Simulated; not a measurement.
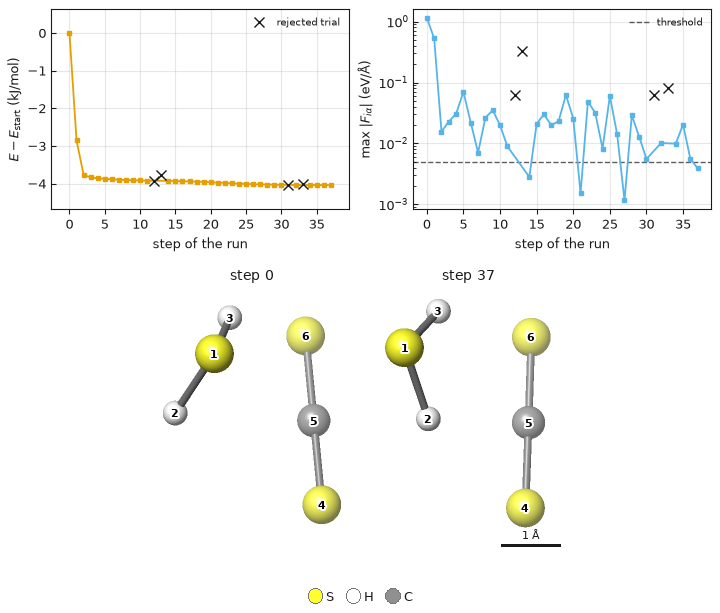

First and last geometry of a relaxation of CH2S3, with the history of the run. A ball-and-stick model, seen from a free direction.

These are results of an electronic-structure code, RKS PBE0-D4/def2-TZVP, not measurements.

Input
```yaml
crystal:
  periodic: [false, false, false]
  atoms:
    - {symbol: S, position_ang: [-0.502668, -0.185167, -2.088519]}
    - {symbol: H, position_ang: [0.478264, -1.003405, -1.620049]}
    - {symbol: H, position_ang: [-0.086312, 0.828053, -1.279567]}
    - {symbol: S, position_ang: [-0.322335, -1.401852, 1.790980]}
    - {symbol: C, position_ang: [0.037689, 0.118774, 1.665458]}
    - {symbol: S, position_ang: [0.395463, 1.643697, 1.531697]}
basis:
  gaussian: {orbitals: def2-TZVP}
hamiltonian: {xc: pbe0, dispersion: d4}
relax: {f_tol: 0.005, max_steps: 200}
```

Run as
```bash
dft run in.yaml --threads 4 --pin off --events-out ev --progress --plain --max-ram 9574MiB
```

Q: Did the run converge, and what did it change?

A: It converged. Over 33 accepted moves (37 points after the start) the energy falls by 4.04 kJ/mol. The largest force component goes from 1.1 to 0.0039 eV/Å. The line search rejected the trial steps at points 12, 13, 31, 33 of the run, counted from 0. The forces were under the threshold at step 14 (counted from 0), but the run went on from there. The atom that moves furthest after the best rigid fit is H2 (0.65 Å). Largest moves by element: H 0.65 Å, S 0.46 Å, C 0.06 Å. Near-neighbour distances that change, for instance: C5–S6 1.572 → 1.548 Å, S1–H2 1.361 → 1.342 Å.

| step | E − E(0), kJ/mol | largest force component, eV/Å | note |
| --- | --- | --- | --- |
| 0 | 0.00 | 1.1497 |  |
| 1 | -2.84 | 0.5303 |  |
| 2 | -3.77 | 0.0157 |  |
| 3 | -3.83 | 0.0229 |  |
| 4 | -3.86 | 0.0308 |  |
| 5 | -3.87 | 0.0700 |  |
| 6 | -3.89 | 0.0220 |  |
| 7 | -3.89 | 0.0070 |  |
| 8 | -3.90 | 0.0265 |  |
| 9 | -3.91 | 0.0349 |  |
| 10 | -3.91 | 0.0199 |  |
| 11 | -3.92 | 0.0090 |  |
| 13 | -3.76 | 0.3240 | rejected |
| 14 | -3.92 | 0.0028 |  |
| 16 | -3.93 | 0.0301 |  |
| 17 | -3.94 | 0.0199 |  |
| 19 | -3.95 | 0.0626 |  |
| 20 | -3.96 | 0.0256 |  |
| 21 | -3.97 | 0.0015 |  |
| 23 | -3.99 | 0.0319 |  |
| 24 | -4.00 | 0.0083 |  |
| 26 | -4.01 | 0.0140 |  |
| 27 | -4.02 | 0.0012 |  |
| 28 | -4.02 | 0.0291 |  |
| 30 | -4.03 | 0.0056 |  |
| 31 | -4.02 | 0.0618 | rejected |
| 33 | -4.01 | 0.0809 | rejected |
| 34 | -4.04 | 0.0099 |  |
| 36 | -4.04 | 0.0055 |  |
| 37 | -4.04 | 0.0039 |  |

Limits of the set-up: the start holds two separate molecules, 3.0 Å apart at their closest, whose relative position is a soft coordinate.

The PBE0-D4/def2-TZVP relaxation behind this (6 atoms in its input) took 44 s of wall time on 4 threads of Intel Xeon Platinum 8488C. The host was shared with other jobs. The program was a development build.
